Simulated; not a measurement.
## Run report: GaNH₇OF, molecular dynamics (part 1 of 3)

GaNH₇OF, computed with RHF/def2-SVP.

It belongs to a series of runs on one base structure; here: dynamics from the highest image of the converged band. Figures and captions count atoms from 1; the log counts them from 0 in places.

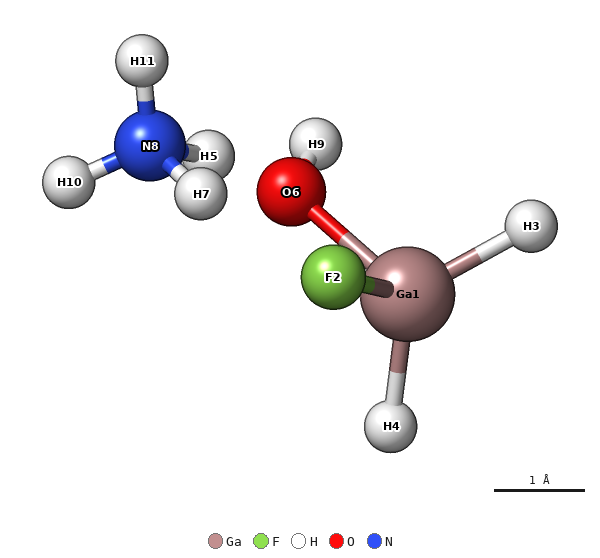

Figure 1. The input geometry (ball-and-stick view, seen at a tilt; atoms are numbered from 1 in the order of the input). Sticks mark near contacts. Bond lengths as drawn: F–Ga 1.84 Å, Ga–H 1.58 to 1.59 Å, Ga–O 1.95 Å, H–N 1.01 to 1.16 Å and H–O 0.94 Å.

The input:
```yaml
crystal:
  periodic: [false, false, false]
  atoms:
    - { symbol: Ga, position_ang: [0.335106, -1.689584, -0.449704] }
    - { symbol: F, position_ang: [1.424095, -0.640566, 0.59954] }
    - { symbol: H, position_ang: [1.008905, -1.962137, -1.858908] }
    - { symbol: H, position_ang: [-0.315024, -2.819987, 0.445216] }
    - { symbol: H, position_ang: [-0.58095, 0.833571, -0.010037] }
    - { symbol: O, position_ang: [-0.945599, -0.242334, -0.68721] }
    - { symbol: H, position_ang: [0.780292, 0.962132, 0.942027] }
    - { symbol: "N", position_ang: [-0.019129, 1.557422, 0.70852] }
    - { symbol: H, position_ang: [-1.430591, -0.182718, -1.495132] }
    - { symbol: H, position_ang: [-0.548344, 1.77625, 1.536292] }
    - { symbol: H, position_ang: [0.29144, 2.40795, 0.269394] }
basis:
  gaussian: { orbitals: def2-SVP }
hamiltonian:
  xc: hf
md:
  timestep: 0.5
  n_steps: 200
  ensemble: nve
  temperature: 300.0
  initial_velocities: maxwell_boltzmann
  seed: 5501
```

Machine: 2 threads of Arm Neoverse V1, 24 GiB of memory available, shared host.

Launched with:
```bash
dft run input.yaml --threads 2 --pin off --max-ram 3072MiB --backend cpu --events-out ev --progress --plain --runs-dir out
```

Output:
```
Engine: dft, aarch64-unknown-linux-gnu
Functional definition: HF
  exchange = exact_x
  correlation = 0
1158 factors; integrals over basis functions are off by at most 3.0e-4 eV
mean field evaluation 1: about -58655.8015 eV, gradient 4.5e1 eV
mean field evaluation 2: about -58655.8566 eV, gradient 4.5e1 eV
mean field evaluation 4: about -58659.6436 eV, gradient 3.1e0 eV
mean field evaluation 8: about -58659.6813 eV, gradient 1.2e-4 eV
mean field -58659.68133875 eV, -2155.7035282392 hartree, gradient 1.5e-5 eV, S^2 0.000000; 0 other end points of the search recorded, 0 dependent functions left out
the calculation of the forces begins
reference -58659.68133875 eV, -2155.7035282392 hartree; 31, 31 occupied and 78, 78 virtual orbitals, 1158 factors
md step     0: t =     0.00 fs  T =   300.0 K  F+E_penalty+E_count = -58659.68133875 eV  E_kin = 0.349002 eV  conserved = -58659.33233676 eV  (33 SCF iters)
these checks for a lower state are left out or cut short: starts, cluster_reference, orbital_swaps, neighbouring_geometries, increment
1158 factors; integrals over basis functions are off by at most 3.1e-4 eV
mean field evaluation 16: about -58659.6717 eV, gradient 4.6e-3 eV
mean field -58659.67172747 eV, -2155.7031750309 hartree, gradient 4.6e-5 eV, S^2 0.000000; 0 other end points of the search recorded, 0 dependent functions left out
the calculation of the forces begins
reference -58659.67172747 eV, -2155.7031750309 hartree; 31, 31 occupied and 78, 78 virtual orbitals, 1158 factors
md step     1: t =     0.50 fs  T =   291.9 K  F+E_penalty+E_count = -58659.67172747 eV  E_kin = 0.339587 eV  conserved = -58659.33214063 eV  (33 SCF iters)
[... from here on the SCF iterations and repeated set-up lines of each step are left out, up to the last step ...]
md step     2: t =     1.00 fs  T =   270.8 K  F+E_penalty+E_count = -58659.64654796 eV  E_kin = 0.315055 eV  conserved = -58659.33149306 eV  (33 SCF iters)
md step     3: t =     1.50 fs  T =   245.1 K  F+E_penalty+E_count = -58659.61593461 eV  E_kin = 0.285186 eV  conserved = -58659.33074811 eV  (34 SCF iters)
md step     4: t =     2.00 fs  T =   224.3 K  F+E_penalty+E_count = -58659.59134609 eV  E_kin = 0.260977 eV  conserved = -58659.33036949 eV  (33 SCF iters)
md step     5: t =     2.50 fs  T =   213.2 K  F+E_penalty+E_count = -58659.57861527 eV  E_kin = 0.248055 eV  conserved = -58659.33056061 eV  (33 SCF iters)
md step     6: t =     3.00 fs  T =   209.6 K  F+E_penalty+E_count = -58659.57494734 eV  E_kin = 0.243857 eV  conserved = -58659.33109015 eV  (33 SCF iters)
md step     7: t =     3.50 fs  T =   207.0 K  F+E_penalty+E_count = -58659.57229611 eV  E_kin = 0.240772 eV  conserved = -58659.33152424 eV  (33 SCF iters)
md step     8: t =     4.00 fs  T =   199.7 K  F+E_penalty+E_count = -58659.56384531 eV  E_kin = 0.232263 eV  conserved = -58659.33158184 eV  (34 SCF iters)
md step     9: t =     4.50 fs  T =   186.6 K  F+E_penalty+E_count = -58659.54840006 eV  E_kin = 0.217125 eV  conserved = -58659.33127492 eV  (34 SCF iters)
md step    10: t =     5.00 fs  T =   171.6 K  F+E_penalty+E_count = -58659.53041692 eV  E_kin = 0.199605 eV  conserved = -58659.33081195 eV  (33 SCF iters)
md step    11: t =     5.50 fs  T =   160.3 K  F+E_penalty+E_count = -58659.51692436 eV  E_kin = 0.186490 eV  conserved = -58659.33043392 eV  (34 SCF iters)
md step    12: t =     6.00 fs  T =   157.7 K  F+E_penalty+E_count = -58659.51375718 eV  E_kin = 0.183446 eV  conserved = -58659.33031083 eV  (26 SCF iters)
md step    13: t =     6.50 fs  T =   165.3 K  F+E_penalty+E_count = -58659.52281512 eV  E_kin = 0.192312 eV  conserved = -58659.33050266 eV  (26 SCF iters)
md step    14: t =     7.00 fs  T =   180.6 K  F+E_penalty+E_count = -58659.54107236 eV  E_kin = 0.210119 eV  conserved = -58659.33095364 eV  (34 SCF iters)
md step    15: t =     7.50 fs  T =   197.7 K  F+E_penalty+E_count = -58659.56149130 eV  E_kin = 0.229992 eV  conserved = -58659.33149904 eV  (33 SCF iters)
md step    16: t =     8.00 fs  T =   209.5 K  F+E_penalty+E_count = -58659.57567552 eV  E_kin = 0.243773 eV  conserved = -58659.33190249 eV  (33 SCF iters)
md step    17: t =     8.50 fs  T =   211.1 K  F+E_penalty+E_count = -58659.57755688 eV  E_kin = 0.245597 eV  conserved = -58659.33195980 eV  (33 SCF iters)
md step    18: t =     9.00 fs  T =   201.9 K  F+E_penalty+E_count = -58659.56649188 eV  E_kin = 0.234859 eV  conserved = -58659.33163274 eV  (33 SCF iters)
md step    19: t =     9.50 fs  T =   186.2 K  F+E_penalty+E_count = -58659.54769013 eV  E_kin = 0.216564 eV  conserved = -58659.33112584 eV  (33 SCF iters)
md step    20: t =    10.00 fs  T =   170.4 K  F+E_penalty+E_count = -58659.52903785 eV  E_kin = 0.198277 eV  conserved = -58659.33076041 eV  (34 SCF iters)
md step    21: t =    10.50 fs  T =   159.4 K  F+E_penalty+E_count = -58659.51621398 eV  E_kin = 0.185478 eV  conserved = -58659.33073636 eV  (34 SCF iters)
md step    22: t =    11.00 fs  T =   153.6 K  F+E_penalty+E_count = -58659.50966647 eV  E_kin = 0.178672 eV  conserved = -58659.33099488 eV  (34 SCF iters)
md step    23: t =    11.50 fs  T =   149.7 K  F+E_penalty+E_count = -58659.50545131 eV  E_kin = 0.174148 eV  conserved = -58659.33130308 eV  (33 SCF iters)
md step    24: t =    12.00 fs  T =   143.8 K  F+E_penalty+E_count = -58659.49873931 eV  E_kin = 0.167300 eV  conserved = -58659.33143933 eV  (33 SCF iters)
md step    25: t =    12.50 fs  T =   134.0 K  F+E_penalty+E_count = -58659.48725293 eV  E_kin = 0.155934 eV  conserved = -58659.33131891 eV  (34 SCF iters)
md step    26: t =    13.00 fs  T =   121.8 K  F+E_penalty+E_count = -58659.47265157 eV  E_kin = 0.141639 eV  conserved = -58659.33101209 eV  (34 SCF iters)
md step    27: t =    13.50 fs  T =   110.7 K  F+E_penalty+E_count = -58659.45951579 eV  E_kin = 0.128835 eV  conserved = -58659.33068072 eV  (33 SCF iters)
md step    28: t =    14.00 fs  T =   105.2 K  F+E_penalty+E_count = -58659.45286912 eV  E_kin = 0.122380 eV  conserved = -58659.33048879 eV  (34 SCF iters)
md step    29: t =    14.50 fs  T =   107.5 K  F+E_penalty+E_count = -58659.45562777 eV  E_kin = 0.125098 eV  conserved = -58659.33052998 eV  (34 SCF iters)
md step    30: t =    15.00 fs  T =   117.2 K  F+E_penalty+E_count = -58659.46713022 eV  E_kin = 0.136338 eV  conserved = -58659.33079210 eV  (34 SCF iters)
md step    31: t =    15.50 fs  T =   130.8 K  F+E_penalty+E_count = -58659.48334871 eV  E_kin = 0.152193 eV  conserved = -58659.33115537 eV  (34 SCF iters)
md step    32: t =    16.00 fs  T =   143.8 K  F+E_penalty+E_count = -58659.49876286 eV  E_kin = 0.167322 eV  conserved = -58659.33144122 eV  (34 SCF iters)
md step    33: t =    16.50 fs  T =   152.6 K  F+E_penalty+E_count = -58659.50908547 eV  E_kin = 0.177568 eV  conserved = -58659.33151723 eV  (34 SCF iters)
md step    34: t =    17.00 fs  T =   156.3 K  F+E_penalty+E_count = -58659.51324051 eV  E_kin = 0.181842 eV  conserved = -58659.33139823 eV  (33 SCF iters)
md step    35: t =    17.50 fs  T =   156.3 K  F+E_penalty+E_count = -58659.51308178 eV  E_kin = 0.181837 eV  conserved = -58659.33124494 eV  (33 SCF iters)
md step    36: t =    18.00 fs  T =   154.6 K  F+E_penalty+E_count = -58659.51101076 eV  E_kin = 0.179808 eV  conserved = -58659.33120249 eV  (34 SCF iters)
md step    37: t =    18.50 fs  T =   151.8 K  F+E_penalty+E_count = -58659.50782964 eV  E_kin = 0.176576 eV  conserved = -58659.33125388 eV  (33 SCF iters)
md step    38: t =    19.00 fs  T =   147.5 K  F+E_penalty+E_count = -58659.50289508 eV  E_kin = 0.171615 eV  conserved = -58659.33127982 eV  (34 SCF iters)
md step    39: t =    19.50 fs  T =   141.5 K  F+E_penalty+E_count = -58659.49578635 eV  E_kin = 0.164563 eV  conserved = -58659.33122312 eV  (34 SCF iters)
md step    40: t =    20.00 fs  T =   134.1 K  F+E_penalty+E_count = -58659.48719169 eV  E_kin = 0.156061 eV  conserved = -58659.33113089 eV  (34 SCF iters)
md step    41: t =    20.50 fs  T =   126.6 K  F+E_penalty+E_count = -58659.47837564 eV  E_kin = 0.147322 eV  conserved = -58659.33105372 eV  (35 SCF iters)
md step    42: t =    21.00 fs  T =   119.9 K  F+E_penalty+E_count = -58659.47047843 eV  E_kin = 0.139488 eV  conserved = -58659.33099028 eV  (34 SCF iters)
md step    43: t =    21.50 fs  T =   114.8 K  F+E_penalty+E_count = -58659.46444486 eV  E_kin = 0.133514 eV  conserved = -58659.33093050 eV  (34 SCF iters)
md step    44: t =    22.00 fs  T =   111.9 K  F+E_penalty+E_count = -58659.46109885 eV  E_kin = 0.130200 eV  conserved = -58659.33089931 eV  (33 SCF iters)
md step    45: t =    22.50 fs  T =   111.6 K  F+E_penalty+E_count = -58659.46077780 eV  E_kin = 0.129839 eV  conserved = -58659.33093831 eV  (34 SCF iters)
md step    46: t =    23.00 fs  T =   113.2 K  F+E_penalty+E_count = -58659.46277315 eV  E_kin = 0.131722 eV  conserved = -58659.33105106 eV  (33 SCF iters)
md step    47: t =    23.50 fs  T =   115.3 K  F+E_penalty+E_count = -58659.46535908 eV  E_kin = 0.134189 eV  conserved = -58659.33116980 eV  (34 SCF iters)
md step    48: t =    24.00 fs  T =   116.6 K  F+E_penalty+E_count = -58659.46685470 eV  E_kin = 0.135667 eV  conserved = -58659.33118816 eV  (33 SCF iters)
md step    49: t =    24.50 fs  T =   117.0 K  F+E_penalty+E_count = -58659.46716068 eV  E_kin = 0.136097 eV  conserved = -58659.33106362 eV  (34 SCF iters)
md step    50: t =    25.00 fs  T =   118.1 K  F+E_penalty+E_count = -58659.46826216 eV  E_kin = 0.137359 eV  conserved = -58659.33090347 eV  (34 SCF iters)
md step    51: t =    25.50 fs  T =   121.7 K  F+E_penalty+E_count = -58659.47252686 eV  E_kin = 0.141613 eV  conserved = -58659.33091337 eV  (34 SCF iters)
md step    52: t =    26.00 fs  T =   127.7 K  F+E_penalty+E_count = -58659.47974593 eV  E_kin = 0.148570 eV  conserved = -58659.33117567 eV  (34 SCF iters)
md step    53: t =    26.50 fs  T =   132.8 K  F+E_penalty+E_count = -58659.48600902 eV  E_kin = 0.154492 eV  conserved = -58659.33151664 eV  (33 SCF iters)
md step    54: t =    27.00 fs  T =   132.9 K  F+E_penalty+E_count = -58659.48628092 eV  E_kin = 0.154634 eV  conserved = -58659.33164719 eV  (33 SCF iters)
md step    55: t =    27.50 fs  T =   126.5 K  F+E_penalty+E_count = -58659.47863368 eV  E_kin = 0.147195 eV  conserved = -58659.33143893 eV  (34 SCF iters)
md step    56: t =    28.00 fs  T =   116.1 K  F+E_penalty+E_count = -58659.46614009 eV  E_kin = 0.135102 eV  conserved = -58659.33103854 eV  (34 SCF iters)
md step    57: t =    28.50 fs  T =   106.7 K  F+E_penalty+E_count = -58659.45479466 eV  E_kin = 0.124082 eV  conserved = -58659.33071232 eV  (33 SCF iters)
md step    58: t =    29.00 fs  T =   102.2 K  F+E_penalty+E_count = -58659.44957860 eV  E_kin = 0.118951 eV  conserved = -58659.33062724 eV  (34 SCF iters)
md step    59: t =    29.50 fs  T =   104.1 K  F+E_penalty+E_count = -58659.45187877 eV  E_kin = 0.121113 eV  conserved = -58659.33076613 eV  (34 SCF iters)
md step    60: t =    30.00 fs  T =   110.5 K  F+E_penalty+E_count = -58659.45959427 eV  E_kin = 0.128586 eV  conserved = -58659.33100837 eV  (34 SCF iters)
md step    61: t =    30.50 fs  T =   118.3 K  F+E_penalty+E_count = -58659.46890013 eV  E_kin = 0.137660 eV  conserved = -58659.33123977 eV  (34 SCF iters)
md step    62: t =    31.00 fs  T =   124.4 K  F+E_penalty+E_count = -58659.47608361 eV  E_kin = 0.144698 eV  conserved = -58659.33138517 eV  (35 SCF iters)
md step    63: t =    31.50 fs  T =   126.8 K  F+E_penalty+E_count = -58659.47885678 eV  E_kin = 0.147472 eV  conserved = -58659.33138527 eV  (33 SCF iters)
md step    64: t =    32.00 fs  T =   125.6 K  F+E_penalty+E_count = -58659.47734543 eV  E_kin = 0.146146 eV  conserved = -58659.33119904 eV  (33 SCF iters)
md step    65: t =    32.50 fs  T =   123.6 K  F+E_penalty+E_count = -58659.47460968 eV  E_kin = 0.143733 eV  conserved = -58659.33087717 eV  (34 SCF iters)
md step    66: t =    33.00 fs  T =   124.7 K  F+E_penalty+E_count = -58659.47569801 eV  E_kin = 0.145087 eV  conserved = -58659.33061052 eV  (34 SCF iters)
md step    67: t =    33.50 fs  T =   132.4 K  F+E_penalty+E_count = -58659.48463934 eV  E_kin = 0.154001 eV  conserved = -58659.33063821 eV  (34 SCF iters)
md step    68: t =    34.00 fs  T =   146.0 K  F+E_penalty+E_count = -58659.50091994 eV  E_kin = 0.169901 eV  conserved = -58659.33101943 eV  (33 SCF iters)
md step    69: t =    34.50 fs  T =   160.9 K  F+E_penalty+E_count = -58659.51871187 eV  E_kin = 0.187187 eV  conserved = -58659.33152445 eV  (33 SCF iters)
md step    70: t =    35.00 fs  T =   170.7 K  F+E_penalty+E_count = -58659.53034682 eV  E_kin = 0.198546 eV  conserved = -58659.33180062 eV  (33 SCF iters)
md step    71: t =    35.50 fs  T =   171.9 K  F+E_penalty+E_count = -58659.53161940 eV  E_kin = 0.199977 eV  conserved = -58659.33164270 eV  (33 SCF iters)
md step    72: t =    36.00 fs  T =   166.6 K  F+E_penalty+E_count = -58659.52491824 eV  E_kin = 0.193792 eV  conserved = -58659.33112657 eV  (34 SCF iters)
md step    73: t =    36.50 fs  T =   161.3 K  F+E_penalty+E_count = -58659.51814985 eV  E_kin = 0.187618 eV  conserved = -58659.33053178 eV  (34 SCF iters)
md step    74: t =    37.00 fs  T =   163.6 K  F+E_penalty+E_count = -58659.52045925 eV  E_kin = 0.190289 eV  conserved = -58659.33017043 eV  (34 SCF iters)
md step    75: t =    37.50 fs  T =   178.2 K  F+E_penalty+E_count = -58659.53745788 eV  E_kin = 0.207254 eV  conserved = -58659.33020434 eV  (35 SCF iters)
md step    76: t =    38.00 fs  T =   204.7 K  F+E_penalty+E_count = -58659.56870438 eV  E_kin = 0.238128 eV  conserved = -58659.33057598 eV  (34 SCF iters)
md step    77: t =    38.50 fs  T =   238.5 K  F+E_penalty+E_count = -58659.60854252 eV  E_kin = 0.277466 eV  conserved = -58659.33107663 eV  (33 SCF iters)
md step    78: t =    39.00 fs  T =   273.2 K  F+E_penalty+E_count = -58659.64931259 eV  E_kin = 0.317827 eV  conserved = -58659.33148545 eV  (32 SCF iters)
md step    79: t =    39.50 fs  T =   303.6 K  F+E_penalty+E_count = -58659.68487570 eV  E_kin = 0.353198 eV  conserved = -58659.33167807 eV  (33 SCF iters)
md step    80: t =    40.00 fs  T =   327.5 K  F+E_penalty+E_count = -58659.71269221 eV  E_kin = 0.380999 eV  conserved = -58659.33169274 eV  (31 SCF iters)
md step    81: t =    40.50 fs  T =   345.2 K  F+E_penalty+E_count = -58659.73334266 eV  E_kin = 0.401580 eV  conserved = -58659.33176249 eV  (31 SCF iters)
md step    82: t =    41.00 fs  T =   356.6 K  F+E_penalty+E_count = -58659.74710683 eV  E_kin = 0.414884 eV  conserved = -58659.33222317 eV  (31 SCF iters)
md step    83: t =    41.50 fs  T =   357.6 K  F+E_penalty+E_count = -58659.74922543 eV  E_kin = 0.416051 eV  conserved = -58659.33317415 eV  (31 SCF iters)
md step    84: t =    42.00 fs  T =   339.4 K  F+E_penalty+E_count = -58659.72890691 eV  E_kin = 0.394853 eV  conserved = -58659.33405419 eV  (34 SCF iters)
md step    85: t =    42.50 fs  T =   295.8 K  F+E_penalty+E_count = -58659.67783658 eV  E_kin = 0.344113 eV  conserved = -58659.33372336 eV  (31 SCF iters)
md step    86: t =    43.00 fs  T =   235.6 K  F+E_penalty+E_count = -58659.60580721 eV  E_kin = 0.274140 eV  conserved = -58659.33166734 eV  (32 SCF iters)
md step    87: t =    43.50 fs  T =   186.2 K  F+E_penalty+E_count = -58659.54602554 eV  E_kin = 0.216663 eV  conserved = -58659.32936300 eV  (32 SCF iters)
md step    88: t =    44.00 fs  T =   175.2 K  F+E_penalty+E_count = -58659.53294835 eV  E_kin = 0.203798 eV  conserved = -58659.32914994 eV  (32 SCF iters)
```

Time and hardware: the run behind this (11 atoms in its input) took 4.8 min of wall time on 2 threads of Arm Neoverse V1. The machine was shared, and the program was a development build.
